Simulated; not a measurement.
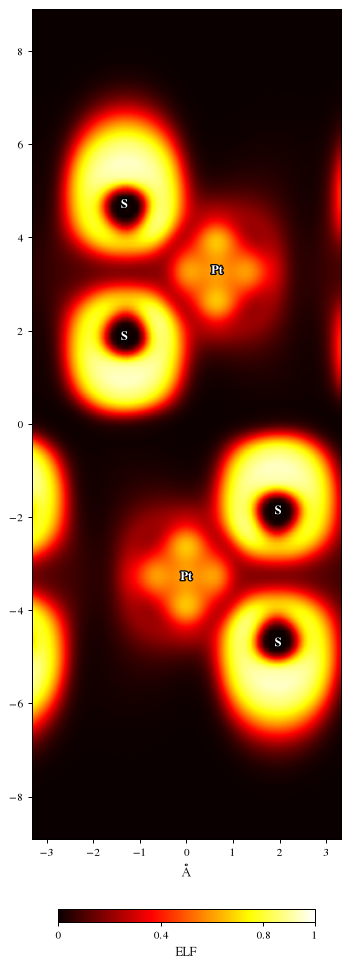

Figure 1: PtS2 (slab). Electron localisation function on the (110) plane of the calculation cell, a cut from vacuum to vacuum.

A point of a scan over the structure, not its minimum; PAW files of the earlier set (soft_1).

Computed with an electronic-structure code, DFT PBE+D3(BJ), scalar-relativistic, plane waves, PAW.

```yaml
crystal:
  lattice:
    - [3.42846, 0.00000, 0.00000]
    - [-1.71423, 2.96914, 0.00000]
    - [0.00000, 0.00000, 23.16901]
  atoms:
    - { symbol: Pt, position: [0.00000, 0.00000, 0.25540] }
    - { symbol: S, position: [0.33333, 0.66667, 0.31657] }
    - { symbol: S, position: [0.33333, 0.66667, 0.19422] }
    - { symbol: Pt, position: [0.11111, 0.88889, 0.53916] }
    - { symbol: S, position: [0.77778, 0.22222, 0.60033] }
    - { symbol: S, position: [0.77778, 0.22222, 0.47799] }
```

**Read the bonding off the picture.**

The section cuts through Pt and S sites.
Pt–S (2.43 Å): the ELF peaks at about 0.85 in the valence shell of S, 0.8 Å from its nucleus, and is about 0.40 at the midpoint.
The features right at Pt lie inside the PAW spheres, where the map follows smoothed inner orbitals and isn't to be read closely.

The PBE+D3(BJ) single point behind this (6 atoms in its input) took 78 s (wall time) on one thread of Arm Neoverse N1, with a peak memory of 0.54 GiB. The command was `dft run input.yaml --threads 1 --pin off --max-ram 3072MiB --backend cpu --events-out ev --progress --plain --runs-dir out`. The host was shared, and the program was a development build.
